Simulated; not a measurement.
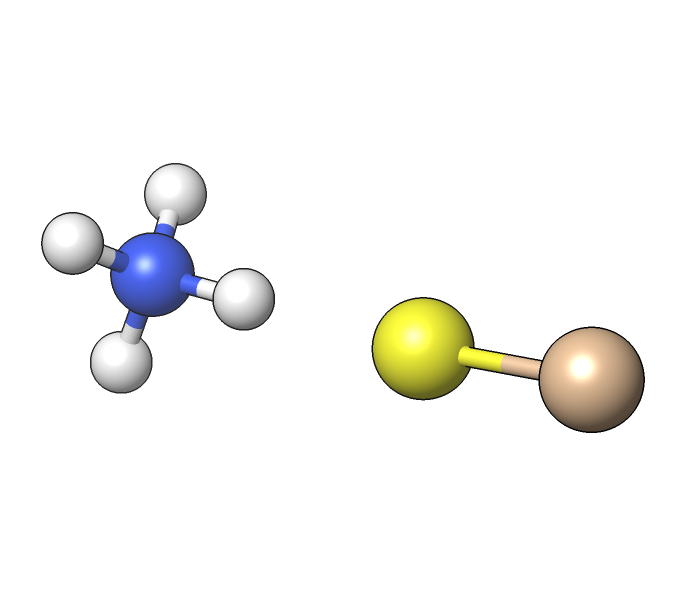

Simulated data, not a measurement (program: the program).

A ball-and-stick model of a molecule. Colours: nitrogen blue, silicon light orange, sulfur yellow, hydrogen white.

State: charge +1, singlet.

**Give the formula.**

H₄NSSi⁺, 7 atoms: 4 hydrogen, 1 nitrogen, 1 sulfur and 1 silicon. Judged by distances it falls into 2 fragments: NH4, SiS.

**How many bonds of each kind are drawn?**

4 N–H, 1 S–Si. Sticks follow a distance rule.

Cost: the run behind this (7 atoms in its input) needed 26 s on 2 threads of Arm Neoverse V1. The host was shared, so the time is rough. The program was a development build.
